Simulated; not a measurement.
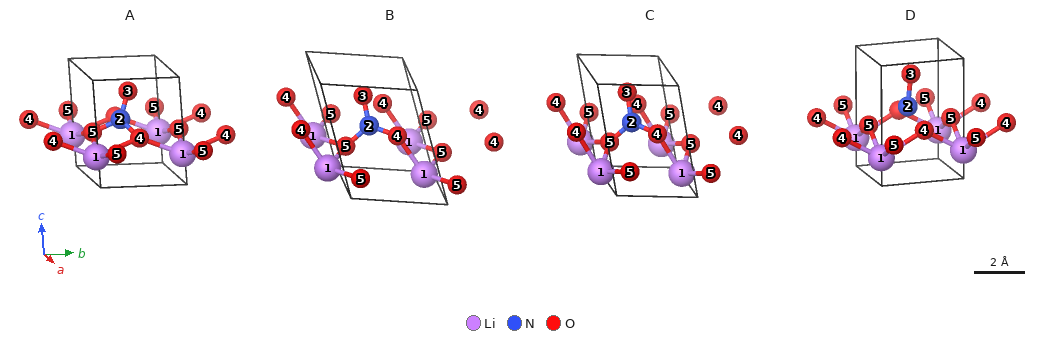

4 geometries from one relaxation of solid LiNO₃ (built on the tetragonal perovskite type) (coarse preliminary run), in shuffled order. The picture is a ball-and-stick view of the cell of the calculation, seen slightly off an axis.

Level of theory: DFT PBE, scalar-relativistic, plane waves, PAW. Set-up: plane-wave cutoff 420 eV; k-point mesh 6 × 6 × 6; occupations gaussian; smearing width 0.1 eV; no spin polarisation; cell and atoms relaxed; force threshold 0.015 eV/Å; at most 120 steps.

> Put them in the order of the run, from the start to the converged end.

D, A, C, B. They are steps 0, 9, 22, 54, at +1170 meV per atom, +97.4 meV per atom, +43.5 meV per atom relative to the last. The energy falls by 1170 meV per atom in 44 accepted moves (54 points after the start). Largest force component: 7.8 eV/Å at the start, 0.0012 eV/Å at the end. Pressure: −14.02 GPa at the start and 0.02 GPa at the end. The line search rejected the trial steps at points 24, 37, 46 of the run. The SCF was repeated 7 times at an unchanged geometry on a basis and grid sized afresh for the cell, which shifted the energy by 15.4 meV per atom at most. The atom that moves furthest relative to the cell is O4 (0.91 Å roughly along [−1 1 1]). By element the largest moves are O 0.91 Å, Li 0.67 Å, N 0.58 Å. The volume changes by −0.2 %, with a 3.541 → 3.483 Å (−1.7 %), b 3.541 → 4.370 Å (+23.4 %), c 5.032 → 4.881 Å (−3.0 %), α 89.5° → 110.3°, β 90.7° → 106.1°, γ 91.8° → 102.2°. Some distances before and after: Li1–O4 2.113 → 3.383 Å, Li1–O3 3.129 → 1.962 Å, N2–O4 1.787 → 1.248 Å, N2–O5 1.781 → 1.287 Å. New bonds form, among them: Li1–O3 (3.13 → 1.96 Å), N2–O4 (1.79 → 1.25 Å), N2–O5 (1.78 → 1.29 Å). Bonds break, among them: Li1–O4 (2.11 → 3.38 Å). Bond angles that change, for instance: O4–Li1–O5 75.8° → 108.2°, O4–Li1–O5 78.5° → 96.1°, O5–Li1–O5 124.4° → 116.7°. The space group stays P1 (No. 1). The run took 12 min on 1 thread of Arm Neoverse V2, with other jobs on the host, peak memory 0.42 GiB.
